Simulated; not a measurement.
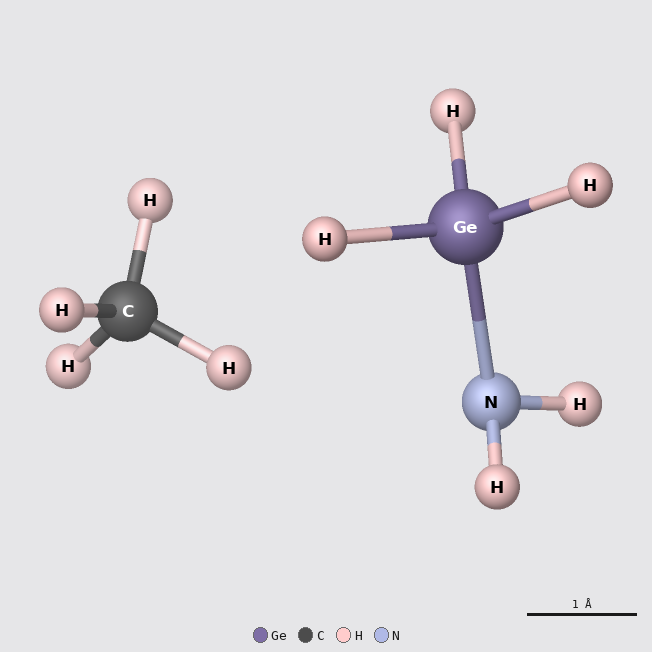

Ball-and-stick drawing of a structure.

Computed geometry: PBE0-D4/def2-TZVP optimisation.

Description:

Formula CH₉GeN. Judged by distances it falls into 2 fragments: GeH5N, CH4. Coordination: 1 Ge tetrahedral; 1 C tetrahedral; 1 N trigonal pyramidal.

Timing: the PBE0-D4/def2-TZVP run behind this (12 atoms in its input) took 3.4 min (wall time) on 4 threads of AMD EPYC. The host was shared with other jobs. The program was a development build.
